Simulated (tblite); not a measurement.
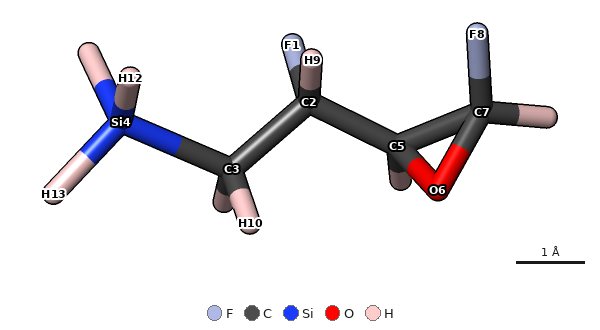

*The starting structure (stick view, seen at a tilt; atoms are numbered from 1 in the order of the input).*

Bond lengths as drawn: C–C 1.49 to 1.52 Å, C–F 1.38 to 1.39 Å, C–H 1.08 to 1.11 Å, C–O 1.43 to 1.44 Å, C–Si 1.85 Å and H–Si 1.47 to 1.49 Å.

## Geometry relaxation of C4H8F2OSi (part 1 of 4)

The run: geometry relaxation of C4H8F2OSi. Method and program: GFN2-xTB geometry optimisation, gas phase (tblite 0.8.0).

It belongs to a series of runs on one base structure; here: H on C replaced by CH2SiH3.

Input file:
```
{"job": {"kind": "relax", "xc": "GFN2-xTB", "basis": "xTB"}, "charge": 0, "multiplicity": 1}
F      0.639300    -1.555700     0.723100
C     -0.018900    -0.413400     0.317900
C      0.732600     0.149700    -0.876300
Si     2.405400     0.856700    -0.500100
C     -1.409500    -0.817100    -0.016600
O     -2.353800     0.265500    -0.124800
C     -2.517800    -0.648100     0.958800
F     -2.208900    -0.181400     2.232300
H      0.003400     0.276900     1.174000
H      0.117600     0.947600    -1.330800
H      0.836400    -0.631900    -1.639600
H      2.282900     1.919100     0.529100
H      2.996100     1.435700    -1.709900
H      3.323800    -0.205300     0.012400
H     -1.468700    -1.607200    -0.745100
H     -3.367400    -1.319200     0.984300
```

The first line tells a small driver script what to run in tblite; the rest is the geometry in Å.

Machine: 1 CPU thread, shared host.

Launch command:
```bash
OMP_NUM_THREADS=1 python <driver script> task.json out
```

Log:
```
step      E/eV     max force
  0    -758.45006    2.555
  1    -758.60766    0.981
  2    -758.64013    0.378
  3    -758.65263    0.301
  4    -758.65892    0.208
  5    -758.66284    0.155
  6    -758.66521    0.106
  7    -758.66638    0.085
  8    -758.66711    0.073
  9    -758.66776    0.062
 10    -758.66819    0.044
 11    -758.66842    0.032
 12    -758.66858    0.035
 13    -758.66874    0.037
 14    -758.66890    0.034
 15    -758.66904    0.028
 16    -758.66917    0.038
 17    -758.66936    0.054
 18    -758.66961    0.052
 19    -758.66986    0.038
 20    -758.67007    0.031
 21    -758.67024    0.034
 22    -758.67044    0.045
 23    -758.67070    0.038
 24    -758.67098    0.039
 25    -758.67123    0.036
 26    -758.67144    0.043
 27    -758.67164    0.040
 28    -758.67185    0.045
 29    -758.67211    0.050
 30    -758.67242    0.047
 31    -758.67275    0.051
 32    -758.67307    0.049
 33    -758.67335    0.037
 34    -758.67360    0.040
 35    -758.67381    0.031
 36    -758.67397    0.028
 37    -758.67412    0.029
 38    -758.67427    0.032
 39    -758.67443    0.034
 40    -758.67456    0.027
 41    -758.67463    0.016
 42    -758.67467    0.013
 43    -758.67470    0.015
 44    -758.67474    0.017
 45    -758.67477    0.013
 46    -758.67480    0.018
 47    -758.67484    0.022
 48    -758.67491    0.026
 49    -758.67500    0.029
 50    -758.67507    0.019
 51    -758.67513    0.021
 52    -758.67518    0.025
 53    -758.67524    0.023
 54    -758.67531    0.024
 55    -758.67538    0.016
 56    -758.67543    0.018
 57    -758.67548    0.016
 58    -758.67552    0.017
 59    -758.67556    0.017
 60    -758.67560    0.016
 61    -758.67564    0.018
 62    -758.67568    0.016
 63    -758.67572    0.015
 64    -758.67574    0.014
 65    -758.67577    0.012
 66    -758.67580    0.014
 67    -758.67582    0.011
 68    -758.67584    0.008
```

Trajectory as extended XYZ (Å, eV, eV/Å), 50 of the 69 frames kept, from step=0 to step=68:
```
16
Properties=species:S:1:pos:R:3:forces:R:3 step=0 energy=-758.45006
F     0.6393   -1.5557    0.7231    0.1500  -0.2510   0.2300
C    -0.0189   -0.4134    0.3179    0.9280   0.2240   0.1400
C     0.7326    0.1497   -0.8763   -1.0750   0.1280  -0.7660
Si    2.4054    0.8567   -0.5001    1.5500   0.2780   0.8340
C    -1.4095   -0.8171   -0.0166   -1.4150   0.9820   0.4570
O    -2.3538    0.2655   -0.1248    0.1170  -2.0440   1.5290
C    -2.5178   -0.6481    0.9588    1.1400   1.1740  -0.5410
F    -2.2089   -0.1814    2.2323   -0.3850  -0.3260  -1.3970
H     0.0034    0.2769    1.1740   -0.0400  -0.0380  -0.0990
H     0.1176    0.9476   -1.3308    0.0560  -0.3480   0.1910
H     0.8364   -0.6319   -1.6396   -0.1720   0.0390   0.1740
H     2.2829    1.9191    0.5291   -0.0350  -0.2410  -0.2280
H     2.9961    1.4357   -1.7099   -0.1180  -0.0480  -0.0210
H     3.3238   -0.2053    0.0124   -0.3730   0.3490  -0.1810
H    -1.4687   -1.6072   -0.7451   -0.2470  -0.1430  -0.3230
H    -3.3674   -1.3192    0.9843   -0.0810   0.2650   0.0000
16
Properties=species:S:1:pos:R:3:forces:R:3 step=1 energy=-758.60766
F     0.6415   -1.5593    0.7263    0.0950  -0.1050   0.1410
C    -0.0057   -0.4102    0.3199    0.1060  -0.0390  -0.0830
C     0.7172    0.1516   -0.8872    0.1270   0.1350  -0.1290
Si    2.4276    0.8606   -0.4882    0.5420   0.0500   0.3230
C    -1.4298   -0.8031   -0.0101    0.8190  -0.4340  -0.3210
O    -2.3522    0.2363   -0.1029   -0.4910   0.0230   0.2950
C    -2.5015   -0.6313    0.9511   -0.5520  -0.3800   0.5270
F    -2.2144   -0.1861    2.2123   -0.1260   0.0100  -0.6500
H     0.0028    0.2763    1.1726    0.0620   0.0550   0.0100
H     0.1184    0.9426   -1.3281   -0.2400   0.0060  -0.0210
H     0.8340   -0.6313   -1.6372   -0.1810  -0.0680   0.0230
H     2.2824    1.9156    0.5258   -0.0220  -0.0890  -0.0690
H     2.9944    1.4350   -1.7102   -0.0680  -0.0280  -0.0180
H     3.3184   -0.2003    0.0099   -0.1580   0.1280  -0.0570
H    -1.4722   -1.6092   -0.7498   -0.2570   0.2140   0.0530
H    -3.3685   -1.3154    0.9843    0.3440   0.5230  -0.0250
16
Properties=species:S:1:pos:R:3:forces:R:3 step=3 energy=-758.65263
F     0.6459   -1.5630    0.7319    0.0950   0.0090   0.0740
C     0.0015   -0.4108    0.3175    0.1000  -0.0020  -0.0050
C     0.7223    0.1567   -0.8917    0.1920   0.0920   0.0140
Si    2.4463    0.8633   -0.4779    0.0090   0.0500  -0.0490
C    -1.4175   -0.8092   -0.0119   -0.0270  -0.0100   0.0590
O    -2.3657    0.2282   -0.0891   -0.0790  -0.0420  -0.0280
C    -2.5061   -0.6406    0.9560    0.1950  -0.2070  -0.1000
F    -2.2188   -0.1844    2.1923   -0.0020   0.1480   0.0160
H     0.0051    0.2778    1.1720    0.0690  -0.0010  -0.0500
H     0.1095    0.9424   -1.3286   -0.1240  -0.0240   0.0160
H     0.8270   -0.6337   -1.6363   -0.1090  -0.0100   0.0040
H     2.2815    1.9129    0.5240   -0.0100   0.0360   0.0610
H     2.9919    1.4339   -1.7108   -0.0210  -0.0130  -0.0100
H     3.3137   -0.1970    0.0086    0.0550  -0.0940   0.0630
H    -1.4820   -1.6040   -0.7513   -0.1750   0.0790  -0.0740
H    -3.3621   -1.3007    0.9838   -0.1700  -0.0100   0.0110
16
Properties=species:S:1:pos:R:3:forces:R:3 step=4 energy=-758.65892
F     0.6491   -1.5637    0.7349    0.0800   0.0490   0.0420
C     0.0054   -0.4110    0.3168    0.0780   0.0030  -0.0020
C     0.7281    0.1601   -0.8924    0.0120   0.0210  -0.0010
Si    2.4509    0.8651   -0.4766   -0.0270   0.0330  -0.0600
C    -1.4153   -0.8108   -0.0108   -0.0510   0.0590  -0.0170
O    -2.3707    0.2254   -0.0865    0.0540  -0.0840  -0.0860
C    -2.5028   -0.6476    0.9547    0.1180  -0.0830  -0.0060
F    -2.2199   -0.1806    2.1879    0.0140   0.1130   0.0580
H     0.0072    0.2781    1.1708    0.0690  -0.0030  -0.0440
H     0.1045    0.9419   -1.3284   -0.0360  -0.0640   0.0540
H     0.8229   -0.6345   -1.6360   -0.0630   0.0370   0.0170
H     2.2811    1.9131    0.5249   -0.0030   0.0470   0.0710
H     2.9908    1.4333   -1.7111    0.0030   0.0030  -0.0280
H     3.3139   -0.1984    0.0097    0.0660  -0.0950   0.0660
H    -1.4883   -1.6010   -0.7533   -0.1270   0.0550  -0.0840
H    -3.3644   -1.2975    0.9839   -0.1850  -0.0920   0.0210
16
Properties=species:S:1:pos:R:3:forces:R:3 step=6 energy=-758.66521
F     0.6565   -1.5617    0.7399    0.0590   0.0610   0.0030
C     0.0123   -0.4113    0.3155   -0.0200  -0.0090   0.0060
C     0.7330    0.1634   -0.8931   -0.0940  -0.0480   0.0100
Si    2.4555    0.8677   -0.4767   -0.0100  -0.0240   0.0110
C    -1.4127   -0.8108   -0.0121    0.0000  -0.0100  -0.0410
O    -2.3732    0.2182   -0.0873    0.0710  -0.0500  -0.0410
C    -2.4979   -0.6583    0.9553   -0.0710   0.0540   0.0390
F    -2.2205   -0.1719    2.1847    0.0080   0.0220   0.0030
H     0.0129    0.2787    1.1676    0.0500   0.0140  -0.0170
H     0.0977    0.9384   -1.3253    0.0110  -0.0310   0.0560
H     0.8159   -0.6333   -1.6351    0.0000   0.0350  -0.0150
H     2.2806    1.9152    0.5291    0.0120   0.0070   0.0270
H     2.9901    1.4331   -1.7133    0.0230   0.0150  -0.0360
H     3.3164   -0.2034    0.0136    0.0050  -0.0070   0.0250
H    -1.5008   -1.5950   -0.7596   -0.0320   0.0230  -0.0660
H    -3.3733   -1.2973    0.9854   -0.0120  -0.0520   0.0370
16
Properties=species:S:1:pos:R:3:forces:R:3 step=7 energy=-758.66638
F     0.6595   -1.5598    0.7410    0.0540   0.0420   0.0030
C     0.0132   -0.4116    0.3154   -0.0380  -0.0160   0.0100
C     0.7322    0.1630   -0.8928   -0.0480  -0.0340   0.0140
Si    2.4558    0.8677   -0.4768   -0.0050  -0.0260   0.0190
C    -1.4124   -0.8110   -0.0132    0.0000  -0.0550   0.0020
O    -2.3720    0.2157   -0.0888    0.0190  -0.0030  -0.0110
C    -2.4983   -0.6596    0.9560   -0.0660   0.0530   0.0020
F    -2.2203   -0.1693    2.1846   -0.0010   0.0010  -0.0250
H     0.0153    0.2791    1.1665    0.0330   0.0190  -0.0090
H     0.0964    0.9370   -1.3234   -0.0050   0.0010   0.0410
H     0.8144   -0.6322   -1.6352    0.0060   0.0130  -0.0310
H     2.2808    1.9159    0.5307    0.0150  -0.0140   0.0040
H     2.9905    1.4334   -1.7147    0.0150   0.0050  -0.0150
H     3.3172   -0.2047    0.0152   -0.0150   0.0190   0.0120
H    -1.5042   -1.5933   -0.7625   -0.0070   0.0110  -0.0520
H    -3.3757   -1.2986    0.9865    0.0410  -0.0150   0.0370
16
Properties=species:S:1:pos:R:3:forces:R:3 step=8 energy=-758.66711
F     0.6622   -1.5579    0.7417    0.0480   0.0200   0.0090
C     0.0130   -0.4121    0.3155   -0.0300  -0.0190   0.0110
C     0.7309    0.1621   -0.8924   -0.0030  -0.0130   0.0080
Si    2.4557    0.8672   -0.4766   -0.0050  -0.0170   0.0100
C    -1.4125   -0.8121   -0.0136   -0.0090  -0.0660   0.0310
O    -2.3709    0.2144   -0.0899   -0.0170   0.0260   0.0050
C    -2.4995   -0.6592    0.9562   -0.0350   0.0330  -0.0270
F    -2.2202   -0.1678    2.1842   -0.0060  -0.0030  -0.0350
H     0.0173    0.2797    1.1657    0.0140   0.0190  -0.0060
H     0.0957    0.9362   -1.3215   -0.0180   0.0200   0.0280
H     0.8137   -0.6313   -1.6360    0.0040   0.0000  -0.0360
H     2.2812    1.9161    0.5317    0.0160  -0.0270  -0.0090
H     2.9911    1.4337   -1.7157    0.0030  -0.0070   0.0090
H     3.3174   -0.2052    0.0163   -0.0220   0.0260   0.0060
H    -1.5062   -1.5921   -0.7652    0.0060   0.0020  -0.0370
H    -3.3765   -1.2999    0.9879    0.0550   0.0060   0.0330
16
Properties=species:S:1:pos:R:3:forces:R:3 step=10 energy=-758.66819
F     0.6689   -1.5542    0.7434    0.0230  -0.0100   0.0190
C     0.0118   -0.4138    0.3163    0.0130  -0.0120   0.0000
C     0.7288    0.1604   -0.8917    0.0220   0.0150  -0.0130
Si    2.4551    0.8659   -0.4762   -0.0170   0.0010  -0.0140
C    -1.4135   -0.8165   -0.0127   -0.0080  -0.0120   0.0170
O    -2.3700    0.2134   -0.0915   -0.0210   0.0220   0.0040
C    -2.5022   -0.6572    0.9551    0.0230  -0.0100  -0.0250
F    -2.2204   -0.1655    2.1820   -0.0040   0.0070  -0.0160
H     0.0207    0.2815    1.1640   -0.0250   0.0050  -0.0080
H     0.0935    0.9361   -1.3170   -0.0200   0.0270   0.0130
H     0.8127   -0.6299   -1.6388   -0.0070   0.0000  -0.0200
H     2.2827    1.9148    0.5328    0.0120  -0.0280  -0.0140
H     2.9918    1.4334   -1.7162   -0.0120  -0.0220   0.0360
H     3.3167   -0.2048    0.0185   -0.0150   0.0140   0.0060
H    -1.5090   -1.5903   -0.7711    0.0170  -0.0070   0.0020
H    -3.3753   -1.3016    0.9918    0.0170   0.0110   0.0140
16
Properties=species:S:1:pos:R:3:forces:R:3 step=11 energy=-758.66842
F     0.6711   -1.5535    0.7443    0.0110  -0.0080   0.0160
C     0.0118   -0.4145    0.3165    0.0210  -0.0050  -0.0060
C     0.7286    0.1603   -0.8919    0.0040   0.0110  -0.0140
Si    2.4547    0.8656   -0.4763   -0.0180  -0.0030  -0.0120
C    -1.4138   -0.8180   -0.0121    0.0060   0.0140  -0.0060
O    -2.3702    0.2136   -0.0917   -0.0010   0.0020  -0.0030
C    -2.5026   -0.6568    0.9543    0.0230  -0.0120  -0.0060
F    -2.2205   -0.1649    2.1809    0.0010   0.0110  -0.0020
H     0.0210    0.2821    1.1634   -0.0290  -0.0020  -0.0100
H     0.0925    0.9367   -1.3156   -0.0120   0.0190   0.0130
H     0.8123   -0.6296   -1.6400   -0.0100   0.0080  -0.0130
H     2.2834    1.9138    0.5327    0.0090  -0.0190  -0.0070
H     2.9917    1.4329   -1.7156   -0.0080  -0.0170   0.0260
H     3.3162   -0.2043    0.0191   -0.0100   0.0060   0.0080
H    -1.5092   -1.5900   -0.7725    0.0160  -0.0070   0.0120
H    -3.3745   -1.3017    0.9930   -0.0030   0.0030   0.0060
16
Properties=species:S:1:pos:R:3:forces:R:3 step=12 energy=-758.66858
F     0.6726   -1.5533    0.7451    0.0020   0.0000   0.0110
C     0.0122   -0.4150    0.3165    0.0170   0.0010  -0.0090
C     0.7286    0.1605   -0.8923   -0.0130   0.0040  -0.0110
Si    2.4541    0.8653   -0.4766   -0.0150  -0.0090  -0.0040
C    -1.4138   -0.8186   -0.0120    0.0160   0.0240  -0.0200
O    -2.3704    0.2137   -0.0918    0.0150  -0.0130  -0.0080
C    -2.5024   -0.6568    0.9538    0.0160  -0.0090   0.0080
F    -2.2206   -0.1643    2.1801    0.0050   0.0130   0.0060
H     0.0206    0.2824    1.1629   -0.0260  -0.0060  -0.0110
H     0.0917    0.9375   -1.3145   -0.0050   0.0100   0.0130
H     0.8119   -0.6292   -1.6410   -0.0110   0.0150  -0.0090
H     2.2839    1.9128    0.5325    0.0050  -0.0100   0.0000
H     2.9915    1.4322   -1.7147   -0.0020  -0.0100   0.0100
H     3.3156   -0.2038    0.0196   -0.0070  -0.0010   0.0080
H    -1.5090   -1.5900   -0.7730    0.0140  -0.0070   0.0150
H    -3.3740   -1.3016    0.9939   -0.0110  -0.0030   0.0010
16
Properties=species:S:1:pos:R:3:forces:R:3 step=14 energy=-758.66890
F     0.6756   -1.5525    0.7473   -0.0140   0.0160  -0.0050
C     0.0136   -0.4159    0.3160   -0.0070   0.0100  -0.0060
C     0.7277    0.1609   -0.8935   -0.0230  -0.0030   0.0010
Si    2.4522    0.8640   -0.4771    0.0040  -0.0130   0.0140
C    -1.4127   -0.8188   -0.0126    0.0180   0.0030  -0.0130
O    -2.3698    0.2132   -0.0927    0.0240  -0.0230  -0.0090
C    -2.5012   -0.6573    0.9533    0.0010   0.0010   0.0170
F    -2.2204   -0.1623    2.1790    0.0120   0.0080   0.0050
H     0.0182    0.2827    1.1611   -0.0100  -0.0020  -0.0040
H     0.0897    0.9396   -1.3115    0.0000   0.0000   0.0070
H     0.8102   -0.6275   -1.6436   -0.0170   0.0190  -0.0100
H     2.2854    1.9104    0.5322   -0.0030   0.0070   0.0130
H     2.9911    1.4303   -1.7127    0.0090   0.0020  -0.0210
H     3.3140   -0.2030    0.0212   -0.0030  -0.0140   0.0090
H    -1.5078   -1.5904   -0.7734    0.0100  -0.0100   0.0120
H    -3.3735   -1.3016    0.9957   -0.0010   0.0000  -0.0090
16
Properties=species:S:1:pos:R:3:forces:R:3 step=15 energy=-758.66904
F     0.6767   -1.5518    0.7482   -0.0150   0.0160  -0.0090
C     0.0141   -0.4161    0.3156   -0.0170   0.0100  -0.0020
C     0.7268    0.1611   -0.8941   -0.0110   0.0010   0.0050
Si    2.4513    0.8631   -0.4771    0.0130  -0.0060   0.0130
C    -1.4119   -0.8188   -0.0132    0.0070  -0.0170   0.0030
O    -2.3689    0.2124   -0.0934    0.0130  -0.0160  -0.0060
C    -2.5005   -0.6576    0.9533    0.0010   0.0030   0.0080
F    -2.2200   -0.1611    2.1787    0.0120   0.0030  -0.0010
H     0.0168    0.2828    1.1602   -0.0020   0.0050   0.0020
H     0.0887    0.9407   -1.3100   -0.0020   0.0010   0.0020
H     0.8090   -0.6262   -1.6451   -0.0190   0.0160  -0.0120
H     2.2860    1.9094    0.5324   -0.0060   0.0090   0.0140
H     2.9912    1.4294   -1.7122    0.0090   0.0020  -0.0230
H     3.3132   -0.2031    0.0222   -0.0020  -0.0190   0.0080
H    -1.5069   -1.5909   -0.7732    0.0090  -0.0150   0.0070
H    -3.3733   -1.3017    0.9963    0.0100   0.0060  -0.0120
16
Properties=species:S:1:pos:R:3:forces:R:3 step=17 energy=-758.66936
F     0.6784   -1.5492    0.7497   -0.0040   0.0020  -0.0090
C     0.0142   -0.4159    0.3147   -0.0150   0.0060   0.0080
C     0.7244    0.1618   -0.8950    0.0220   0.0170   0.0060
Si    2.4500    0.8610   -0.4766    0.0210   0.0140  -0.0020
C    -1.4099   -0.8202   -0.0139   -0.0200  -0.0410   0.0280
O    -2.3664    0.2100   -0.0953   -0.0170   0.0070  -0.0020
C    -2.4985   -0.6579    0.9535    0.0050   0.0050  -0.0140
F    -2.2182   -0.1582    2.1778    0.0110  -0.0050  -0.0100
H     0.0136    0.2836    1.1582    0.0100   0.0190   0.0110
H     0.0863    0.9433   -1.3062   -0.0050   0.0110  -0.0070
H     0.8049   -0.6222   -1.6495   -0.0210   0.0080  -0.0080
H     2.2870    1.9076    0.5338   -0.0090   0.0030   0.0060
H     2.9917    1.4274   -1.7122    0.0010  -0.0080  -0.0030
H     3.3113   -0.2046    0.0251   -0.0030  -0.0240   0.0050
H    -1.5044   -1.5932   -0.7724    0.0040  -0.0280  -0.0010
H    -3.3721   -1.3013    0.9969    0.0210   0.0110  -0.0080
16
Properties=species:S:1:pos:R:3:forces:R:3 step=18 energy=-758.66961
F     0.6795   -1.5470    0.7507    0.0070  -0.0090  -0.0050
C     0.0139   -0.4155    0.3141   -0.0040   0.0030   0.0120
C     0.7228    0.1628   -0.8956    0.0320   0.0250   0.0050
Si    2.4498    0.8596   -0.4760    0.0190   0.0210  -0.0110
C    -1.4088   -0.8223   -0.0139   -0.0280  -0.0360   0.0260
O    -2.3646    0.2079   -0.0970   -0.0290   0.0140  -0.0040
C    -2.4968   -0.6580    0.9536    0.0030   0.0060  -0.0220
F    -2.2163   -0.1561    2.1769    0.0100  -0.0070  -0.0100
H     0.0113    0.2847    1.1570    0.0150   0.0230   0.0120
H     0.0843    0.9457   -1.3035   -0.0020   0.0180  -0.0090
H     0.8009   -0.6187   -1.6531   -0.0180   0.0060   0.0020
H     2.2874    1.9063    0.5351   -0.0080  -0.0030  -0.0020
H     2.9922    1.4257   -1.7125   -0.0040  -0.0140   0.0120
H     3.3097   -0.2065    0.0276   -0.0070  -0.0210   0.0000
H    -1.5022   -1.5959   -0.7717   -0.0010  -0.0340  -0.0010
H    -3.3707   -1.3007    0.9971    0.0150   0.0070  -0.0020
16
Properties=species:S:1:pos:R:3:forces:R:3 step=19 energy=-758.66986
F     0.6807   -1.5448    0.7515    0.0180  -0.0140  -0.0020
C     0.0135   -0.4150    0.3137    0.0090   0.0000   0.0110
C     0.7215    0.1644   -0.8963    0.0260   0.0270   0.0040
Si    2.4500    0.8584   -0.4755    0.0110   0.0180  -0.0140
C    -1.4079   -0.8252   -0.0136   -0.0230  -0.0150   0.0100
O    -2.3631    0.2058   -0.0988   -0.0300   0.0110  -0.0100
C    -2.4951   -0.6580    0.9535   -0.0030   0.0070  -0.0210
F    -2.2142   -0.1539    2.1756    0.0080  -0.0080  -0.0070
H     0.0090    0.2862    1.1558    0.0180   0.0200   0.0090
H     0.0822    0.9485   -1.3007    0.0050   0.0220  -0.0080
H     0.7963   -0.6147   -1.6569   -0.0120   0.0070   0.0140
H     2.2877    1.9049    0.5365   -0.0070  -0.0070  -0.0100
H     2.9928    1.4235   -1.7128   -0.0040  -0.0160   0.0200
H     3.3078   -0.2090    0.0302   -0.0120  -0.0140  -0.0070
H    -1.4998   -1.5995   -0.7709   -0.0060  -0.0340   0.0040
H    -3.3689   -1.2999    0.9972    0.0010  -0.0030   0.0060
```

Run time: the GFN2-xTB geometry optimisation behind this (16 atoms in its input) took 0.34 s of wall time on one thread of Arm Neoverse V2, with a peak memory of 0.18 GiB. The machine was shared with other jobs.
